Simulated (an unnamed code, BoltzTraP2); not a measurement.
## Strain and the band edges of Li3SeF (invented, antiperovskite type)

Wanted: volume and shear deformation potentials of Li3SeF (invented, antiperovskite type), with elastic constants from the same runs. The cell was relaxed beforehand at this level; its volume lies 37.6 % under that of the starting entry.

Program: the unnamed code. Level of theory: DFT PBEsol, scalar-relativistic, plane waves, PAW. Results are calculated unless marked as measured.

## Step 1: Set-up

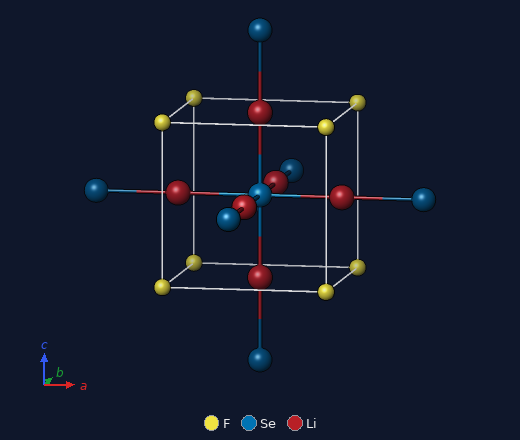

The starting structure, seen slightly off an axis (fluorine yellow, selenium blue, lithium red). Some periodic images of atoms are drawn too.

## Step 2: Tighter thresholds

The runs that follow take small differences, which need a base closer to rest than an ordinary relaxation gives.

File input.yaml:

```yaml
crystal:
  lattice:
    - [4.6837001709, 0.0, 0.0]
    - [0.0, 4.6837001709, 0.0]
    - [0.0, 0.0, 4.6837001709]
  atoms:
    - { symbol: F, position: [0.0, 0.0, 0.0] }
    - { symbol: Se, position: [0.5, 0.5, 0.5] }
    - { symbol: Li, position: [0.5, 0.5, 0.0] }
    - { symbol: Li, position: [0.5, 0.0, 0.5] }
    - { symbol: Li, position: [0.0, 0.5, 0.5] }
kpoints:
  mp_grid: { grid: [6, 6, 6] }
hamiltonian:
  xc: pbesol
scf:
  occupations: { method: fixed }
output:
  forces: true
  stress: true
  eigenvalues: true
  write_density: true
  write_potential: true
  elf: true
  volumetric_format: npy
relax:
  adjacent_minimum: "off"
  f_tol: 0.001
  max_steps: 60
  cell: { stress_tol: 0.01 }
```

On the command line:

```console
dft run input.yaml --threads 4 --pin off --max-ram 9216MiB --backend cpu --events-out ev --progress --plain --runs-dir out
```

Numbers of over 12 decimals in the logs are rounded to 6 here.

The log of the run:

```text
Engine: dft, x86_64-unknown-linux-gnu
Pseudopotentials: kind: paw
Pseudopotential: F, paw, valence charge 7, recommended cutoff 420 eV (normal), F.paw
Pseudopotential: Se, paw, valence charge 16, recommended cutoff 420 eV (normal), Se.paw
Pseudopotential: Li, paw, valence charge 3, recommended cutoff 420 eV (normal), Li.paw
Functional definition: PBEsol
  exchange = pbesol_x
[...]
cell:  # Å, volume = 102.7466 Å³
    - [4.6837001709, 0.0, 0.0]
    - [0.0, 4.6837001709, 0.0]
    - [0.0, 0.0, 4.6837001709]
  atoms:
    - { symbol: F, position: [0.0, 0.0, 0.0] }
    - { symbol: Se, position: [0.5, 0.5, 0.5] }
    - { symbol: Li, position: [0.5, 0.5, 0.0] }
    - { symbol: Li, position: [0.5, 0.0, 0.5] }
    - { symbol: Li, position: [0.0, 0.5, 0.5] }
[key lines of the parts left out:]
SCF converged after 8 iterations
Free energy (F): -6837.459450 eV
Fermi energy:    0.066235 eV
P = ⅓ Tr σ = 0.0012 GPa (0.012 kbar)
```

It took 0.7 s on 4 threads of AMD EPYC 9R45, shared host; peak memory 0.49 GiB; 2.2 s of CPU time.

Little changed from the start: no atom moved by 0.005 Å and no cell edge by 0.1 %.

This step gave:

- free energy: -6837.4595 eV
- pressure: 0.001164 GPa
- energy per atom: -1367.4919 eV
- volume per atom: 20.55 Å³
- VBM k: 0, -0.5, -0.5
- CBM k: 0, 0, 0
- gap on the ground-state mesh: 3.401 eV
- direct gap on the ground-state mesh: 3.527 eV

## Step 3: Curvature at the band edges

Central differences along 13 directions give the curvature at each extremum. Two step lengths are used, which the caption names.

input.yaml, the sections that differ from step 2:

```yaml
scf:
  occupations: { method: gaussian, width: 0.01 }
  n_extra_bands: 11
output:
  eigenvalues: true
  eigenstates:
    kpoints:
      - [0.0, 0.0, 0.0]
      - [0.005963472, 0.0, 0.0]
      - [0.0, 0.005963472, 0.0]
      - [0.0, 0.0, 0.005963472]
      - [0.004216812, 0.004216812, 0.0]
      - [0.004216812, -0.004216812, 0.0]
      - [0.004216812, 0.0, 0.004216812]
      - [0.004216812, 0.0, -0.004216812]
      [... 151 more points cut here ...]
checkpoint:
  read: start.run
  write: ck
  compress: false
  write_wavefunctions: false
  write_every: 100000
# crystal, kpoints, hamiltonian: as in step 2
# relax: removed
```

The log of the run:

```text
Warning: checkpoint.read: basis.xc_grid differs: saved 2, current 1 (points along each axis for each point of the dense box; where the key is left out runs that use forces, runs that use the stress, dielectric runs by a finite field, finite-displacement phonons, runs of phonons.displacement_patterns under a GGA or a meta-GGA, phonons by method: dfpt, dielectric runs by the response, runs on support functions, runs on [...]
[...]
--- Band table (eV; the first three rows and the last of 20) ---
  k-point 0: bands = [... 12 lower, -1.3149, -0.0590, -0.0590, -0.0590, 3.4677, 7.0698, 7.0698, 9.3559, ... 7 higher]
  k-point 1: bands = [... 12 lower, -1.2576, -0.1625, -0.0917, -0.0917, 3.8512, 6.9886, 7.1642, 8.4379, ... 7 higher]
  k-point 2: bands = [... 12 lower, -1.1263, -0.3400, -0.1738, -0.1738, 4.7830, 6.6814, 7.4265, 7.4745, ... 7 higher]
  k-point 19: bands = [... 12 lower, -0.8454, -0.4521, -0.4521, -0.4521, 4.8241, 4.8241, 4.8241, 9.5338, ... 7 higher]
[key lines of the parts left out:]
SCF converged after 2 iterations
Free energy (F): -6837.459536 eV
Fermi energy:    1.767003 eV
```

Run time: 1.1 s. Hardware: 4 threads; peak memory 0.53 GiB; 3.9 s of CPU time.

This step gave:

- gap: 3.401 eV
- least direct gap at the extrema: 3.527 eV

Principal masses from central differences at 0.008 and 0.03 1/Å; none where several bands meet, where no mass tensor could be fitted or where the gap at the point is too small for a parabola. Band extrema:

```csv
band,point,k1,k2,k3,valleys in the zone,degeneracy,E - E_VBM (eV),direct gap there (eV),m1 (m_e),m2 (m_e),m3 (m_e),DOS mass of one valley (m_e),conductivity mass (m_e),non-parabolicity (1/eV)
conduction,Γ,0,0,0,1,1,3.401,3.527,0.468,0.468,0.468,0.468,0.468,-
conduction,M,0,-0.5,-0.5,3,1,3.834,3.834,0.461,0.461,0.843,0.564,0.543,-
valence,M,0,-0.5,-0.5,3,2,0,3.834,-,-,-,-,-,-
```

The refined gap is 3.401 eV, within a few meV of the value on the ground-state mesh.

## Step 4: Strained cell: uniform, +0.5 %

Uniform scaling of the cell gives the volume potentials and the stiffness against it.

The cell differs from the one that the last finished run ended in (a 4.684 → 4.707 Å, b 4.684 → 4.707 Å, c 4.684 → 4.707 Å).

File input.yaml:

```yaml
crystal:
  lattice:
    - [4.7071186718, 0.0, 0.0]
    - [0.0, 4.7071186718, 0.0]
    - [0.0, 0.0, 4.7071186718]
  atoms:
    - { symbol: F, position: [0.0, 0.0, 0.0] }
    - { symbol: Se, position: [0.5, 0.5, 0.5] }
    - { symbol: Li, position: [0.5, 0.5, 0.0] }
    - { symbol: Li, position: [0.5, 0.0, 0.5] }
    - { symbol: Li, position: [0.0, 0.5, 0.5] }
kpoints:
  mp_grid: { grid: [4, 4, 4] }
hamiltonian:
  xc: pbesol
scf:
  occupations: { method: gaussian, width: 0.01 }
  n_extra_bands: 8
output:
  forces: true
  stress: true
  eigenvalues: true
  eigenstates:
    kpoints:
      - [0.0, 0.0, 0.0]
      - [0.0, 0.5, 0.5]
      - [0.5, 0.0, 0.5]
      - [0.5, 0.5, 0.0]
      - [0.0, 0.5, 0.5]
      - [0.5, 0.0, 0.5]
      - [0.5, 0.5, 0.0]
  write_potential: true
  volumetric_format: npy
```

The log of the run:

```text
[...]
Crystal: 5 atoms, lattice volume = 104.295 Å³
Basis set: ecut = 420 eV, 2007 PW (Γ), exchange–correlation on 64×64×64 points (8 copies of the dense FFT grid, shifted against one another)
Bands: 24, of which v1, the nominal top of the filled ones, is band 16 counted from 1 (15 counted from 0)
Symmetry: 48 space group operations
[...]
k-points: 10 of 64
[...]
k-point 0: bands = [... 12 lower, -1.3672, -0.1153, -0.1153, -0.1153, 3.3605, 6.9476, 6.9476, 9.2083, ... 4 higher]
  k-point 1: bands = [... 12 lower, -1.2513, -0.3063, -0.1831, -0.1831, 4.1578, 6.7482, 7.1600, 7.7735, ... 4 higher]
  k-point 2: bands = [... 12 lower, -1.1096, -0.4641, -0.2761, -0.2761, 5.4719, 6.0655, 7.0320, 7.0320, ... 4 higher]
  k-point 9: bands = [... 12 lower, -0.9181, -0.4945, -0.4945, -0.4945, 4.7385, 4.7385, 4.7385, 9.3995, ... 4 higher]
[key lines of the parts left out:]
SCF converged after 7 iterations
Free energy (F): -6837.457798 eV
Fermi energy:    1.680921 eV
P = ⅓ Tr σ = -0.3489 GPa (-3.489 kbar)
```

Elapsed: 0.39 s, on 4 threads; peak memory 0.42 GiB.

A gap read on the k-mesh alone can miss the band edges.

From the run's Fermi level; bands 1 to 16 are filled. Levels at the listed points:

```csv
k1,k2,k3,band 14 (eV),band 15 (eV),band 16 (eV),band 17 (eV),band 18 (eV),band 19 (eV)
0,0,0,-1.796,-1.796,-1.796,1.68,5.267,5.267
0,0.5,0.5,-1.921,-1.68,-1.68,2.149,5.316,5.316
0.5,0,0.5,-1.921,-1.68,-1.68,2.149,5.316,5.316
0.5,0.5,0,-1.921,-1.68,-1.68,2.149,5.316,5.316
0,0.5,0.5,-1.921,-1.68,-1.68,2.149,5.316,5.316
0.5,0,0.5,-1.921,-1.68,-1.68,2.149,5.316,5.316
0.5,0.5,0,-1.921,-1.68,-1.68,2.149,5.316,5.316
```

The pressure is -0.35 GPa.

## Step 5: Strained cell: uniform, -0.5 %

The same strain reversed: the difference of the two runs gives the linear term.

The cell differs from the one that the last finished run ended in (a 4.707 → 4.660 Å, b 4.707 → 4.660 Å, c 4.707 → 4.660 Å).

Changes to input.yaml since step 4:

```diff
@@ -2,5 +2,5 @@
   lattice:
-    - [4.7071186718, 0.0, 0.0]
-    - [0.0, 4.7071186718, 0.0]
-    - [0.0, 0.0, 4.7071186718]
+    - [4.66028167, 0.0, 0.0]
+    - [0.0, 4.66028167, 0.0]
+    - [0.0, 0.0, 4.66028167]
   atoms:
```

The log of the run:

```text
[...]
Crystal: 5 atoms, lattice volume = 101.213 Å³
Basis set: ecut = 420 eV, 1935 PW (Γ), exchange–correlation on 64×64×64 points (8 copies of the dense FFT grid, shifted against one another)
Bands: 24, of which v1, the nominal top of the filled ones, is band 16 counted from 1 (15 counted from 0)
Symmetry: 48 space group operations
[...]
k-points: 10 of 64
[...]
k-point 0: bands = [... 12 lower, -1.2613, -0.0005, -0.0005, -0.0005, 3.5779, 7.1948, 7.1948, 9.5065, ... 4 higher]
  k-point 1: bands = [... 12 lower, -1.1378, -0.2027, -0.0743, -0.0743, 4.3956, 6.9983, 7.3993, 8.0023, ... 4 higher]
  k-point 2: bands = [... 12 lower, -0.9843, -0.3711, -0.1776, -0.1776, 5.7441, 6.3203, 7.2422, 7.2422, ... 4 higher]
  k-point 9: bands = [... 12 lower, -0.7706, -0.4080, -0.4080, -0.4080, 4.9122, 4.9122, 4.9122, 9.6703, ... 4 higher]
[key lines of the parts left out:]
SCF converged after 7 iterations
Free energy (F): -6837.457581 eV
Fermi energy:    1.855644 eV
P = ⅓ Tr σ = 0.3750 GPa (3.750 kbar)
```

The job ended after 0.38 s (4 threads; peak memory 0.43 GiB; 1.1 s of CPU time).

From the run's Fermi level; bands 1 to 16 are filled. Levels at the listed points:

```csv
k1,k2,k3,band 14 (eV),band 15 (eV),band 16 (eV),band 17 (eV),band 18 (eV),band 19 (eV)
0,0,0,-1.856,-1.856,-1.856,1.722,5.339,5.339
0,0.5,0.5,-1.995,-1.722,-1.722,2.117,5.342,5.342
0.5,0,0.5,-1.995,-1.722,-1.722,2.117,5.342,5.342
0.5,0.5,0,-1.995,-1.722,-1.722,2.117,5.342,5.342
0,0.5,0.5,-1.995,-1.722,-1.722,2.117,5.342,5.342
0.5,0,0.5,-1.995,-1.722,-1.722,2.117,5.342,5.342
0.5,0.5,0,-1.995,-1.722,-1.722,2.117,5.342,5.342
```

The pressure is 0.38 GPa.

The run ends at a pressure of 0.38 GPa.

## Step 6: Strained cell: along z, +0.5 %

A stretch along z lowers the symmetry: it can split degenerate edges and shift valleys on the z axis against those on x and y.

The cell differs from the one that the last finished run ended in (a 4.660 → 4.684 Å, b 4.660 → 4.684 Å, c 4.660 → 4.707 Å).

Changes to input.yaml since step 5:

```diff
@@ -2,5 +2,5 @@
   lattice:
-    - [4.66028167, 0.0, 0.0]
-    - [0.0, 4.66028167, 0.0]
-    - [0.0, 0.0, 4.66028167]
+    - [4.6837001709, 0.0, 0.0]
+    - [0.0, 4.6837001709, 0.0]
+    - [0.0, 0.0, 4.7071186718]
   atoms:
```

The log of the run:

```text
[...]
Crystal: 5 atoms, lattice volume = 103.260 Å³
Basis set: ecut = 420 eV, 2007 PW (Γ), exchange–correlation on 64×64×64 points (8 copies of the dense FFT grid, shifted against one another)
Bands: 24, of which v1, the nominal top of the filled ones, is band 16 counted from 1 (15 counted from 0)
Symmetry: 16 space group operations
[...]
k-points: 18 of 64
[...]
k-point 0: bands = [... 12 lower, -1.3314, -0.0788, -0.0788, -0.0761, 3.4319, 7.0038, 7.0545, 9.2951, ... 4 higher]
  k-point 1: bands = [... 12 lower, -1.2154, -0.2709, -0.1481, -0.1481, 4.2333, 6.8167, 7.2625, 7.8636, ... 4 higher]
  k-point 2: bands = [... 12 lower, -1.0731, -0.4325, -0.2435, -0.2435, 5.5503, 6.1523, 7.1242, 7.1242, ... 4 higher]
  k-point 17: bands = [... 12 lower, -0.8656, -0.4671, -0.4671, -0.4648, 4.7730, 4.8069, 4.8069, 9.4705, ... 4 higher]
[key lines of the parts left out:]
SCF converged after 7 iterations
Free energy (F): -6837.458885 eV
Fermi energy:    1.738864 eV
P = ⅓ Tr σ = -0.1168 GPa (-1.168 kbar)
```

Run time: 0.46 s. Hardware: 4 threads; peak memory 0.46 GiB; 1.4 s of CPU time.

From the run's Fermi level; bands 1 to 16 are filled. Levels at the listed points:

```csv
k1,k2,k3,band 14 (eV),band 15 (eV),band 16 (eV),band 17 (eV),band 18 (eV),band 19 (eV)
0,0,0,-1.818,-1.818,-1.815,1.693,5.265,5.316
0,0.5,0.5,-1.945,-1.694,-1.693,2.144,5.323,5.348
0.5,0,0.5,-1.945,-1.694,-1.693,2.144,5.323,5.348
0.5,0.5,0,-1.947,-1.697,-1.697,2.127,5.302,5.302
0,0.5,0.5,-1.945,-1.694,-1.693,2.144,5.323,5.348
0.5,0,0.5,-1.945,-1.694,-1.693,2.144,5.323,5.348
0.5,0.5,0,-1.947,-1.697,-1.697,2.127,5.302,5.302
```

At this level the gap is 3.39 eV on the k-mesh of the self-consistent run, which can miss the band edges.

## Step 7: Strained cell: along z, -0.5 %

The same strain reversed: the difference of the two runs gives the linear term.

The cell differs from the one that the last finished run ended in (c 4.707 → 4.660 Å).

Changes to input.yaml since step 6:

```diff
@@ -4,3 +4,3 @@
     - [0.0, 4.6837001709, 0.0]
-    - [0.0, 0.0, 4.7071186718]
+    - [0.0, 0.0, 4.66028167]
   atoms:
```

The log of the run:

```text
[...]
Crystal: 5 atoms, lattice volume = 102.233 Å³
Basis set: ecut = 420 eV, 1983 PW (Γ), exchange–correlation on 64×64×64 points (8 copies of the dense FFT grid, shifted against one another)
Bands: 24, of which v1, the nominal top of the filled ones, is band 16 counted from 1 (15 counted from 0)
Symmetry: 16 space group operations
[...]
k-points: 18 of 64
[...]
k-point 0: bands = [... 12 lower, -1.2948, -0.0413, -0.0388, -0.0388, 3.5042, 7.0856, 7.1372, 9.4001, ... 4 higher]
  k-point 1: bands = [... 12 lower, -1.1750, -0.2395, -0.1106, -0.1106, 4.3177, 6.9279, 7.2949, 7.9104, ... 4 higher]
  k-point 2: bands = [... 12 lower, -1.0221, -0.4038, -0.2115, -0.2115, 5.6635, 6.2308, 7.1481, 7.1481, ... 4 higher]
  k-point 17: bands = [... 12 lower, -0.8185, -0.4392, -0.4370, -0.4370, 4.8418, 4.8418, 4.8762, 9.5621, ... 4 higher]
[key lines of the parts left out:]
SCF converged after 7 iterations
Free energy (F): -6837.458842 eV
Fermi energy:    1.797352 eV
P = ⅓ Tr σ = 0.1247 GPa (1.247 kbar)
```

Wall time 0.46 s (4 threads); peak memory 0.45 GiB.

From the run's Fermi level; bands 1 to 16 are filled. Levels at the listed points:

```csv
k1,k2,k3,band 14 (eV),band 15 (eV),band 16 (eV),band 17 (eV),band 18 (eV),band 19 (eV)
0,0,0,-1.839,-1.836,-1.836,1.707,5.288,5.34
0,0.5,0.5,-1.971,-1.71,-1.71,2.121,5.309,5.334
0.5,0,0.5,-1.971,-1.71,-1.71,2.121,5.309,5.334
0.5,0.5,0,-1.969,-1.707,-1.707,2.139,5.356,5.356
0,0.5,0.5,-1.971,-1.71,-1.71,2.121,5.309,5.334
0.5,0,0.5,-1.971,-1.71,-1.71,2.121,5.309,5.334
0.5,0.5,0,-1.969,-1.707,-1.707,2.139,5.356,5.356
```

The run ends at a pressure of 0.12 GPa.

## Step 8: Strained cell: shear along [111], +0.5 %

A shear along [111] gives the trigonal potential and C44.

The cell differs from the one that the last finished run ended in (c 4.660 → 4.684 Å, α 90.0 → 89.4°, β 90.0 → 89.4°, γ 90.0 → 89.4°).

Changes to input.yaml since step 7:

```diff
@@ -2,5 +2,5 @@
   lattice:
-    - [4.6837001709, 0.0, 0.0]
-    - [0.0, 4.6837001709, 0.0]
-    - [0.0, 0.0, 4.66028167]
+    - [4.6837001709, 0.0234185009, 0.0234185009]
+    - [0.0234185009, 4.6837001709, 0.0234185009]
+    - [0.0234185009, 0.0234185009, 4.6837001709]
   atoms:
```

The log of the run:

```text
[...]
Crystal: 5 atoms, lattice volume = 102.739 Å³
Basis set: ecut = 420 eV, 1995 PW (Γ), exchange–correlation on 64×64×64 points (8 copies of the dense FFT grid, shifted against one another)
Bands: 24, of which v1, the nominal top of the filled ones, is band 16 counted from 1 (15 counted from 0)
Symmetry: 12 space group operations
[...]
k-points: 13 of 64
[...]
k-point 0: bands = [... 12 lower, -1.3071, -0.0728, -0.0509, -0.0509, 3.4682, 7.0712, 7.0712, 9.2415, ... 4 higher]
  k-point 1: bands = [... 12 lower, -1.1849, -0.2550, -0.1320, -0.1257, 4.2757, 6.8709, 7.2800, 7.8700, ... 4 higher]
  k-point 2: bands = [... 12 lower, -1.0328, -0.4179, -0.2302, -0.2244, 5.6053, 6.1919, 7.1187, 7.1564, ... 4 higher]
  k-point 12: bands = [... 12 lower, -0.8291, -0.4521, -0.4515, -0.4515, 4.7572, 4.8594, 4.8594, 9.5329, ... 4 higher]
[key lines of the parts left out:]
SCF converged after 7 iterations
Free energy (F): -6837.459102 eV
Fermi energy:    1.771473 eV
P = ⅓ Tr σ = 0.0009 GPa (0.009 kbar)
```

The job ended after 0.42 s (4 threads; peak memory 0.44 GiB).

From the run's Fermi level; bands 1 to 16 are filled. Levels at the listed points:

```csv
k1,k2,k3,band 14 (eV),band 15 (eV),band 16 (eV),band 17 (eV),band 18 (eV),band 19 (eV)
0,0,0,-1.844,-1.822,-1.822,1.697,5.3,5.3
0,0.5,0.5,-1.961,-1.711,-1.697,2.13,5.256,5.357
0.5,0,0.5,-1.961,-1.711,-1.697,2.13,5.256,5.357
0.5,0.5,0,-1.961,-1.711,-1.697,2.13,5.256,5.357
0,0.5,0.5,-1.961,-1.711,-1.697,2.13,5.256,5.357
0.5,0,0.5,-1.961,-1.711,-1.697,2.13,5.256,5.357
0.5,0.5,0,-1.961,-1.711,-1.697,2.13,5.256,5.357
```

The run ends at a pressure of 0.00 GPa.

(Part 1 of 2 ends here.)

[Launcher and loader lines and one remark on files are left out of these logs.]

[Logs are printed without paths, hosts, clocks, repeated set-up lines and the standing remarks that a program may print on its own settings, such as how far it seeks lower states.]

[Hosts, paths, dates, database ids (printed as entryN), source tags and the programs' standing remarks are cut or masked in the printed files.]
